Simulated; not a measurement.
# Run report: CH₃BF₂, molecular dynamics (part 1 of 4)

System: CH₃BF₂.
Method: RKS r2SCAN-D4/cc-pVDZ.

It belongs to a series of runs on one base structure; here: dynamics from the start.

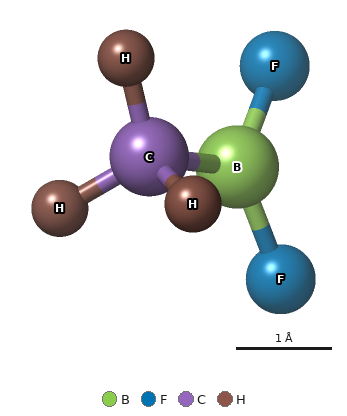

Figure 1. The starting structure (ball-and-stick view, seen at a tilt). Bond lengths as drawn: B–C 1.55 Å, B–F 1.34 Å and C–H 1.10 Å.

## Input
```yaml
crystal:
  periodic: [false, false, false]
  atoms:
    - { symbol: B, position_ang: [-0.022614, 0.001783, -0.024033] }
    - { symbol: F, position_ang: [0.004913, 0.00971, 1.314543] }
    - { symbol: F, position_ang: [1.172688, -0.015389, -0.624265] }
    - { symbol: C, position_ang: [-1.362243, 0.005465, -0.809352] }
    - { symbol: H, position_ang: [-1.934899, -0.907154, -0.570237] }
    - { symbol: H, position_ang: [-1.994834, 0.848122, -0.484664] }
    - { symbol: H, position_ang: [-1.225012, 0.057461, -1.897692] }
basis:
  gaussian: { orbitals: cc-pVDZ }
hamiltonian:
  xc: r2scan
  dispersion: d4
md:
  timestep: 0.25
  n_steps: 166
  ensemble: nvt_nose_hoover
  temperature: 1000.0
  initial_velocities: maxwell_boltzmann
  seed: 44046
```

Hardware: 2 threads of Arm Neoverse V1, 24 GiB of memory available, shared host.

Launch command:
```bash
dft run input.yaml --threads 2 --pin off --max-ram 3072MiB --backend cpu --events-out ev --progress --plain --runs-dir out
```

## Log
```
Engine: dft, aarch64-unknown-linux-gnu
Functional definition: r2SCAN
  parameter k0 = 0.174
  parameter k1 = 0.065
  parameter a1 = 4.9479
  exchange = r2scan_x(k0 = k0, k1 = k1, a1 = a1)
  correlation = r2scan_c
780 factors; their error is unknown
mean field evaluation 1: about -7190.9519 eV, gradient 5.2e1 eV
mean field evaluation 2: about -7188.3980 eV, gradient 6.1e1 eV
mean field evaluation 4: about -7196.4770 eV, gradient 2.5e0 eV
mean field evaluation 8: about -7196.4970 eV, gradient 6.6e-2 eV
mean field evaluation 16: about -7196.4598 eV, gradient 6.9e-5 eV
mean field -7196.45983133 eV, -264.4650208655 hartree, gradient 6.9e-5 eV, S^2 0.000000; 0 other end points of the search recorded, 0 dependent functions left out
the calculation of the forces begins
reference -7196.45983943 eV, -264.4650211632 hartree; 16, 16 occupied and 55, 55 virtual orbitals, 780 factors
md step     0: t =     0.00 fs  T =  1000.0 K  F+E_penalty+E_count = -7196.47929358 eV  E_kin = 0.646300 eV  conserved = -7195.83299358 eV  (25 SCF iters)
these checks for a lower state are left out or cut short: starts, cluster_reference, orbital_swaps, neighbouring_geometries, increment
780 factors; their error is unknown
mean field -7196.45544409 eV, -264.4648596375 hartree, gradient 1.3e-5 eV, S^2 0.000000; 0 other end points of the search recorded, 0 dependent functions left out
the calculation of the forces begins
reference -7196.45545220 eV, -264.4648599356 hartree; 16, 16 occupied and 55, 55 virtual orbitals, 780 factors
md step     1: t =     0.25 fs  T =   993.3 K  F+E_penalty+E_count = -7196.47490793 eV  E_kin = 0.641976 eV  conserved = -7195.83293208 eV  (29 SCF iters)
[... from here on the SCF iterations and repeated set-up lines of each step are left out, up to the last step ...]
md step     2: t =     0.50 fs  T =   974.0 K  F+E_penalty+E_count = -7196.46235718 eV  E_kin = 0.629511 eV  conserved = -7195.83284639 eV  (29 SCF iters)
md step     3: t =     0.75 fs  T =   944.0 K  F+E_penalty+E_count = -7196.44285462 eV  E_kin = 0.610108 eV  conserved = -7195.83274722 eV  (29 SCF iters)
md step     4: t =     1.00 fs  T =   905.5 K  F+E_penalty+E_count = -7196.41785972 eV  E_kin = 0.585217 eV  conserved = -7195.83264365 eV  (30 SCF iters)
md step     5: t =     1.25 fs  T =   860.9 K  F+E_penalty+E_count = -7196.38893543 eV  E_kin = 0.556396 eV  conserved = -7195.83254232 eV  (29 SCF iters)
md step     6: t =     1.50 fs  T =   812.6 K  F+E_penalty+E_count = -7196.35763897 eV  E_kin = 0.525196 eV  conserved = -7195.83244789 eV  (29 SCF iters)
md step     7: t =     1.75 fs  T =   762.9 K  F+E_penalty+E_count = -7196.32544351 eV  E_kin = 0.493088 eV  conserved = -7195.83236316 eV  (29 SCF iters)
md step     8: t =     2.00 fs  T =   713.9 K  F+E_penalty+E_count = -7196.29368619 eV  E_kin = 0.461409 eV  conserved = -7195.83228985 eV  (29 SCF iters)
md step     9: t =     2.25 fs  T =   667.4 K  F+E_penalty+E_count = -7196.26353521 eV  E_kin = 0.431325 eV  conserved = -7195.83222884 eV  (30 SCF iters)
md step    10: t =     2.50 fs  T =   624.8 K  F+E_penalty+E_count = -7196.23597113 eV  E_kin = 0.403816 eV  conserved = -7195.83218043 eV  (29 SCF iters)
md step    11: t =     2.75 fs  T =   587.4 K  F+E_penalty+E_count = -7196.21177731 eV  E_kin = 0.379666 eV  conserved = -7195.83214466 eV  (29 SCF iters)
md step    12: t =     3.00 fs  T =   556.2 K  F+E_penalty+E_count = -7196.19153576 eV  E_kin = 0.359458 eV  conserved = -7195.83212152 eV  (29 SCF iters)
md step    13: t =     3.25 fs  T =   531.6 K  F+E_penalty+E_count = -7196.17562518 eV  E_kin = 0.343569 eV  conserved = -7195.83211102 eV  (29 SCF iters)
md step    14: t =     3.50 fs  T =   514.0 K  F+E_penalty+E_count = -7196.16421953 eV  E_kin = 0.332174 eV  conserved = -7195.83211327 eV  (29 SCF iters)
md step    15: t =     3.75 fs  T =   503.2 K  F+E_penalty+E_count = -7196.15728632 eV  E_kin = 0.325241 eV  conserved = -7195.83212847 eV  (29 SCF iters)
md step    16: t =     4.00 fs  T =   499.0 K  F+E_penalty+E_count = -7196.15458469 eV  E_kin = 0.322527 eV  conserved = -7195.83215687 eV  (30 SCF iters)
md step    17: t =     4.25 fs  T =   500.7 K  F+E_penalty+E_count = -7196.15566462 eV  E_kin = 0.323584 eV  conserved = -7195.83219840 eV  (27 SCF iters)
md step    18: t =     4.50 fs  T =   507.1 K  F+E_penalty+E_count = -7196.15987005 eV  E_kin = 0.327755 eV  conserved = -7195.83225275 eV  (29 SCF iters)
md step    19: t =     4.75 fs  T =   517.1 K  F+E_penalty+E_count = -7196.16634865 eV  E_kin = 0.334191 eV  conserved = -7195.83231879 eV  (30 SCF iters)
md step    20: t =     5.00 fs  T =   529.0 K  F+E_penalty+E_count = -7196.17407385 eV  E_kin = 0.341866 eV  conserved = -7195.83239455 eV  (29 SCF iters)
md step    21: t =     5.25 fs  T =   541.0 K  F+E_penalty+E_count = -7196.18188315 eV  E_kin = 0.349622 eV  conserved = -7195.83247616 eV  (30 SCF iters)
md step    22: t =     5.50 fs  T =   551.2 K  F+E_penalty+E_count = -7196.18854060 eV  E_kin = 0.356228 eV  conserved = -7195.83255832 eV  (29 SCF iters)
md step    23: t =     5.75 fs  T =   557.7 K  F+E_penalty+E_count = -7196.19282486 eV  E_kin = 0.360470 eV  conserved = -7195.83263353 eV  (29 SCF iters)
md step    24: t =     6.00 fs  T =   559.0 K  F+E_penalty+E_count = -7196.19364751 eV  E_kin = 0.361269 eV  conserved = -7195.83269250 eV  (29 SCF iters)
md step    25: t =     6.25 fs  T =   553.6 K  F+E_penalty+E_count = -7196.19019671 eV  E_kin = 0.357823 eV  conserved = -7195.83272492 eV  (29 SCF iters)
md step    26: t =     6.50 fs  T =   541.2 K  F+E_penalty+E_count = -7196.18209215 eV  E_kin = 0.349761 eV  conserved = -7195.83272117 eV  (30 SCF iters)
md step    27: t =     6.75 fs  T =   521.9 K  F+E_penalty+E_count = -7196.16952766 eV  E_kin = 0.337283 eV  conserved = -7195.83267406 eV  (30 SCF iters)
md step    28: t =     7.00 fs  T =   497.1 K  F+E_penalty+E_count = -7196.15337081 eV  E_kin = 0.321258 eV  conserved = -7195.83258160 eV  (29 SCF iters)
md step    29: t =     7.25 fs  T =   469.2 K  F+E_penalty+E_count = -7196.13518080 eV  E_kin = 0.303240 eV  conserved = -7195.83244937 eV  (29 SCF iters)
md step    30: t =     7.50 fs  T =   441.5 K  F+E_penalty+E_count = -7196.11710730 eV  E_kin = 0.285363 eV  conserved = -7195.83229287 eV  (29 SCF iters)
md step    31: t =     7.75 fs  T =   417.9 K  F+E_penalty+E_count = -7196.10164750 eV  E_kin = 0.270100 eV  conserved = -7195.83213519 eV  (29 SCF iters)
md step    32: t =     8.00 fs  T =   402.1 K  F+E_penalty+E_count = -7196.09128619 eV  E_kin = 0.259909 eV  conserved = -7195.83200394 eV  (29 SCF iters)
md step    33: t =     8.25 fs  T =   397.4 K  F+E_penalty+E_count = -7196.08807421 eV  E_kin = 0.256816 eV  conserved = -7195.83192496 eV  (29 SCF iters)
md step    34: t =     8.50 fs  T =   405.4 K  F+E_penalty+E_count = -7196.09323699 eV  E_kin = 0.262031 eV  conserved = -7195.83191569 eV  (30 SCF iters)
md step    35: t =     8.75 fs  T =   426.6 K  F+E_penalty+E_count = -7196.10691224 eV  E_kin = 0.275688 eV  conserved = -7195.83198016 eV  (29 SCF iters)
md step    36: t =     9.00 fs  T =   459.2 K  F+E_penalty+E_count = -7196.12808991 eV  E_kin = 0.296789 eV  conserved = -7195.83210781 eV  (27 SCF iters)
md step    37: t =     9.25 fs  T =   500.3 K  F+E_penalty+E_count = -7196.15477183 eV  E_kin = 0.323359 eV  conserved = -7195.83227643 eV  (29 SCF iters)
md step    38: t =     9.50 fs  T =   545.8 K  F+E_penalty+E_count = -7196.18430705 eV  E_kin = 0.352777 eV  conserved = -7195.83245824 eV  (29 SCF iters)
md step    39: t =     9.75 fs  T =   591.3 K  F+E_penalty+E_count = -7196.21381366 eV  E_kin = 0.382188 eV  conserved = -7195.83262675 eV  (29 SCF iters)
md step    40: t =    10.00 fs  T =   632.7 K  F+E_penalty+E_count = -7196.24058618 eV  E_kin = 0.408905 eV  conserved = -7195.83276182 eV  (29 SCF iters)
md step    41: t =    10.25 fs  T =   666.5 K  F+E_penalty+E_count = -7196.26241206 eV  E_kin = 0.430728 eV  conserved = -7195.83285179 eV  (29 SCF iters)
md step    42: t =    10.50 fs  T =   690.3 K  F+E_penalty+E_count = -7196.27775913 eV  E_kin = 0.446125 eV  conserved = -7195.83289405 eV  (29 SCF iters)
md step    43: t =    10.75 fs  T =   702.9 K  F+E_penalty+E_count = -7196.28582847 eV  E_kin = 0.454292 eV  conserved = -7195.83289281 eV  (30 SCF iters)
md step    44: t =    11.00 fs  T =   704.2 K  F+E_penalty+E_count = -7196.28650224 eV  E_kin = 0.455102 eV  conserved = -7195.83285617 eV  (29 SCF iters)
md step    45: t =    11.25 fs  T =   694.7 K  F+E_penalty+E_count = -7196.28022798 eV  E_kin = 0.448991 eV  conserved = -7195.83279384 eV  (29 SCF iters)
md step    46: t =    11.50 fs  T =   675.9 K  F+E_penalty+E_count = -7196.26787415 eV  E_kin = 0.436815 eV  conserved = -7195.83271541 eV  (29 SCF iters)
md step    47: t =    11.75 fs  T =   649.4 K  F+E_penalty+E_count = -7196.25058388 eV  E_kin = 0.419710 eV  conserved = -7195.83262944 eV  (29 SCF iters)
md step    48: t =    12.00 fs  T =   617.3 K  F+E_penalty+E_count = -7196.22964390 eV  E_kin = 0.398953 eV  conserved = -7195.83254231 eV  (29 SCF iters)
md step    49: t =    12.25 fs  T =   581.6 K  F+E_penalty+E_count = -7196.20638143 eV  E_kin = 0.375867 eV  conserved = -7195.83245879 eV  (29 SCF iters)
md step    50: t =    12.50 fs  T =   544.2 K  F+E_penalty+E_count = -7196.18208705 eV  E_kin = 0.351738 eV  conserved = -7195.83238200 eV  (29 SCF iters)
md step    51: t =    12.75 fs  T =   507.1 K  F+E_penalty+E_count = -7196.15796127 eV  E_kin = 0.327766 eV  conserved = -7195.83231384 eV  (29 SCF iters)
md step    52: t =    13.00 fs  T =   472.0 K  F+E_penalty+E_count = -7196.13507992 eV  E_kin = 0.305024 eV  conserved = -7195.83225540 eV  (30 SCF iters)
md step    53: t =    13.25 fs  T =   440.1 K  F+E_penalty+E_count = -7196.11437292 eV  E_kin = 0.284443 eV  conserved = -7195.83220720 eV  (29 SCF iters)
md step    54: t =    13.50 fs  T =   412.8 K  F+E_penalty+E_count = -7196.09661223 eV  E_kin = 0.266795 eV  conserved = -7195.83216951 eV  (29 SCF iters)
md step    55: t =    13.75 fs  T =   391.0 K  F+E_penalty+E_count = -7196.08240457 eV  E_kin = 0.252686 eV  conserved = -7195.83214254 eV  (26 SCF iters)
md step    56: t =    14.00 fs  T =   375.3 K  F+E_penalty+E_count = -7196.07218586 eV  E_kin = 0.242554 eV  conserved = -7195.83212658 eV  (29 SCF iters)
md step    57: t =    14.25 fs  T =   366.2 K  F+E_penalty+E_count = -7196.06621511 eV  E_kin = 0.236659 eV  conserved = -7195.83212210 eV  (29 SCF iters)
md step    58: t =    14.50 fs  T =   363.7 K  F+E_penalty+E_count = -7196.06456688 eV  E_kin = 0.235074 eV  conserved = -7195.83212972 eV  (29 SCF iters)
md step    59: t =    14.75 fs  T =   367.8 K  F+E_penalty+E_count = -7196.06712192 eV  E_kin = 0.237682 eV  conserved = -7195.83215018 eV  (29 SCF iters)
md step    60: t =    15.00 fs  T =   377.8 K  F+E_penalty+E_count = -7196.07355723 eV  E_kin = 0.244160 eV  conserved = -7195.83218421 eV  (29 SCF iters)
md step    61: t =    15.25 fs  T =   393.0 K  F+E_penalty+E_count = -7196.08333739 eV  E_kin = 0.253973 eV  conserved = -7195.83223230 eV  (29 SCF iters)
md step    62: t =    15.50 fs  T =   412.1 K  F+E_penalty+E_count = -7196.09571050 eV  E_kin = 0.266371 eV  conserved = -7195.83229446 eV  (29 SCF iters)
md step    63: t =    15.75 fs  T =   433.8 K  F+E_penalty+E_count = -7196.10971282 eV  E_kin = 0.280391 eV  conserved = -7195.83236980 eV  (29 SCF iters)
md step    64: t =    16.00 fs  T =   456.3 K  F+E_penalty+E_count = -7196.12418767 eV  E_kin = 0.294880 eV  conserved = -7195.83245605 eV  (29 SCF iters)
md step    65: t =    16.25 fs  T =   477.4 K  F+E_penalty+E_count = -7196.13782507 eV  E_kin = 0.308531 eV  conserved = -7195.83254952 eV  (29 SCF iters)
md step    66: t =    16.50 fs  T =   495.1 K  F+E_penalty+E_count = -7196.14922799 eV  E_kin = 0.319953 eV  conserved = -7195.83264405 eV  (29 SCF iters)
md step    67: t =    16.75 fs  T =   507.1 K  F+E_penalty+E_count = -7196.15701214 eV  E_kin = 0.327769 eV  conserved = -7195.83273088 eV  (29 SCF iters)
md step    68: t =    17.00 fs  T =   511.8 K  F+E_penalty+E_count = -7196.15994239 eV  E_kin = 0.330754 eV  conserved = -7195.83279953 eV  (29 SCF iters)
md step    69: t =    17.25 fs  T =   507.5 K  F+E_penalty+E_count = -7196.15709836 eV  E_kin = 0.327997 eV  conserved = -7195.83283776 eV  (29 SCF iters)
md step    70: t =    17.50 fs  T =   493.7 K  F+E_penalty+E_count = -7196.14805859 eV  E_kin = 0.319087 eV  conserved = -7195.83283372 eV  (29 SCF iters)
md step    71: t =    17.75 fs  T =   470.8 K  F+E_penalty+E_count = -7196.13307351 eV  E_kin = 0.304279 eV  conserved = -7195.83277880 eV  (29 SCF iters)
md step    72: t =    18.00 fs  T =   440.4 K  F+E_penalty+E_count = -7196.11318772 eV  E_kin = 0.284620 eV  conserved = -7195.83266998 eV  (29 SCF iters)
md step    73: t =    18.25 fs  T =   405.3 K  F+E_penalty+E_count = -7196.09026681 eV  E_kin = 0.261966 eV  conserved = -7195.83251446 eV  (26 SCF iters)
md step    74: t =    18.50 fs  T =   369.6 K  F+E_penalty+E_count = -7196.06687437 eV  E_kin = 0.238862 eV  conserved = -7195.83233000 eV  (29 SCF iters)
md step    75: t =    18.75 fs  T =   337.7 K  F+E_penalty+E_count = -7196.04598556 eV  E_kin = 0.218256 eV  conserved = -7195.83214418 eV  (29 SCF iters)
md step    76: t =    19.00 fs  T =   314.2 K  F+E_penalty+E_count = -7196.03055775 eV  E_kin = 0.203074 eV  conserved = -7195.83198959 eV  (29 SCF iters)
md step    77: t =    19.25 fs  T =   302.8 K  F+E_penalty+E_count = -7196.02303112 eV  E_kin = 0.195728 eV  conserved = -7195.83189624 eV  (29 SCF iters)
md step    78: t =    19.50 fs  T =   305.9 K  F+E_penalty+E_count = -7196.02487286 eV  E_kin = 0.197672 eV  conserved = -7195.83188333 eV  (29 SCF iters)
md step    79: t =    19.75 fs  T =   323.5 K  F+E_penalty+E_count = -7196.03628661 eV  E_kin = 0.209108 eV  conserved = -7195.83195369 eV  (29 SCF iters)
md step    80: t =    20.00 fs  T =   354.3 K  F+E_penalty+E_count = -7196.05617018 eV  E_kin = 0.228955 eV  conserved = -7195.83209291 eV  (29 SCF iters)
md step    81: t =    20.25 fs  T =   394.6 K  F+E_penalty+E_count = -7196.08233361 eV  E_kin = 0.255052 eV  conserved = -7195.83227384 eV  (29 SCF iters)
md step    82: t =    20.50 fs  T =   440.3 K  F+E_penalty+E_count = -7196.11191178 eV  E_kin = 0.284571 eV  conserved = -7195.83246389 eV  (29 SCF iters)
md step    83: t =    20.75 fs  T =   486.6 K  F+E_penalty+E_count = -7196.14185914 eV  E_kin = 0.314495 eV  conserved = -7195.83263386 eV  (29 SCF iters)
md step    84: t =    21.00 fs  T =   529.3 K  F+E_penalty+E_count = -7196.16940287 eV  E_kin = 0.342072 eV  conserved = -7195.83276345 eV  (29 SCF iters)
md step    85: t =    21.25 fs  T =   565.0 K  F+E_penalty+E_count = -7196.19236723 eV  E_kin = 0.365135 eV  conserved = -7195.83284271 eV  (29 SCF iters)
md step    86: t =    21.50 fs  T =   591.5 K  F+E_penalty+E_count = -7196.20933898 eV  E_kin = 0.382269 eV  conserved = -7195.83287149 eV  (29 SCF iters)
md step    87: t =    21.75 fs  T =   607.8 K  F+E_penalty+E_count = -7196.21968374 eV  E_kin = 0.392827 eV  conserved = -7195.83285728 eV  (29 SCF iters)
md step    88: t =    22.00 fs  T =   614.0 K  F+E_penalty+E_count = -7196.22344661 eV  E_kin = 0.396841 eV  conserved = -7195.83281115 eV  (29 SCF iters)
md step    89: t =    22.25 fs  T =   611.0 K  F+E_penalty+E_count = -7196.22119217 eV  E_kin = 0.394861 eV  conserved = -7195.83274473 eV  (29 SCF iters)
md step    90: t =    22.50 fs  T =   600.0 K  F+E_penalty+E_count = -7196.21383014 eV  E_kin = 0.387782 eV  conserved = -7195.83266830 eV  (29 SCF iters)
md step    91: t =    22.75 fs  T =   582.8 K  F+E_penalty+E_count = -7196.20245715 eV  E_kin = 0.376692 eV  conserved = -7195.83258998 eV  (26 SCF iters)
md step    92: t =    23.00 fs  T =   561.3 K  F+E_penalty+E_count = -7196.18822902 eV  E_kin = 0.362738 eV  conserved = -7195.83251549 eV  (29 SCF iters)
md step    93: t =    23.25 fs  T =   537.0 K  F+E_penalty+E_count = -7196.17226942 eV  E_kin = 0.347040 eV  conserved = -7195.83244797 eV  (30 SCF iters)
md step    94: t =    23.50 fs  T =   511.6 K  F+E_penalty+E_count = -7196.15561574 eV  E_kin = 0.330633 eV  conserved = -7195.83238863 eV  (30 SCF iters)
md step    95: t =    23.75 fs  T =   486.5 K  F+E_penalty+E_count = -7196.13919321 eV  E_kin = 0.314442 eV  conserved = -7195.83233767 eV  (30 SCF iters)
md step    96: t =    24.00 fs  T =   463.1 K  F+E_penalty+E_count = -7196.12380716 eV  E_kin = 0.299272 eV  conserved = -7195.83229462 eV  (30 SCF iters)
md step    97: t =    24.25 fs  T =   442.2 K  F+E_penalty+E_count = -7196.11014571 eV  E_kin = 0.285814 eV  conserved = -7195.83225882 eV  (30 SCF iters)
md step    98: t =    24.50 fs  T =   424.9 K  F+E_penalty+E_count = -7196.09878542 eV  E_kin = 0.274645 eV  conserved = -7195.83222989 eV  (30 SCF iters)
md step    99: t =    24.75 fs  T =   411.9 K  F+E_penalty+E_count = -7196.09019434 eV  E_kin = 0.266235 eV  conserved = -7195.83220784 eV  (31 SCF iters)
```
